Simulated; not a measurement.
# States layer by layer in Na/W(110)

The density of states of Na/W(110), projected onto the atoms of each layer (PBE, 6 × 6 k-points in the plane). Symbols along the top name the layers, the dashed line is the Fermi level. The brightest or darkest 1 % of values share one colour.

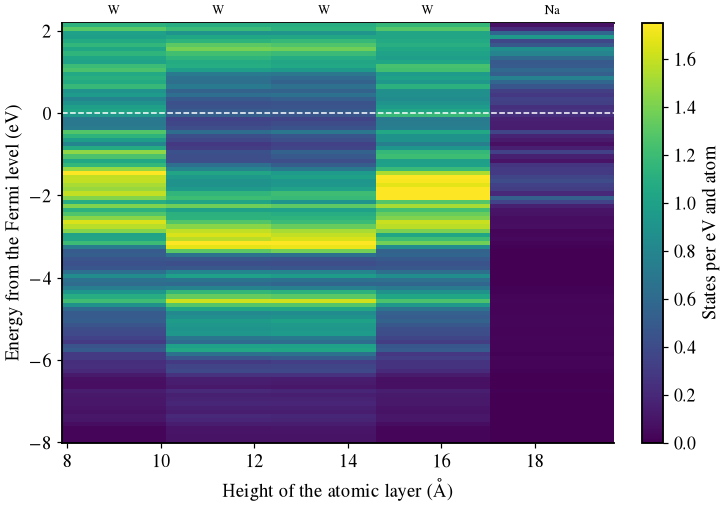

Within 1 eV of the Fermi level the W layer at 9.0 Å has the most states, 0.98 per eV and atom, and the Na layer at 18.4 Å (one atom a cell, where full layers have four) the fewest, 0.30. There is one Na atom to 28.2 Å² of surface. Na sits on the upper face alone, in hollows; whether it would rather sit elsewhere isn't told here. The lower face is bare. Only some of the empty bands were computed, so the map stops below the last of them and may lack states near its top. Spin–orbit coupling is left out.

Run time: 5.1 min on 4 threads of Arm Neoverse V2, shared host (relaxation of atoms and DOS, PBE, NaW16, 17 atoms, k-mesh 6×6×1, cutoff 420 eV).
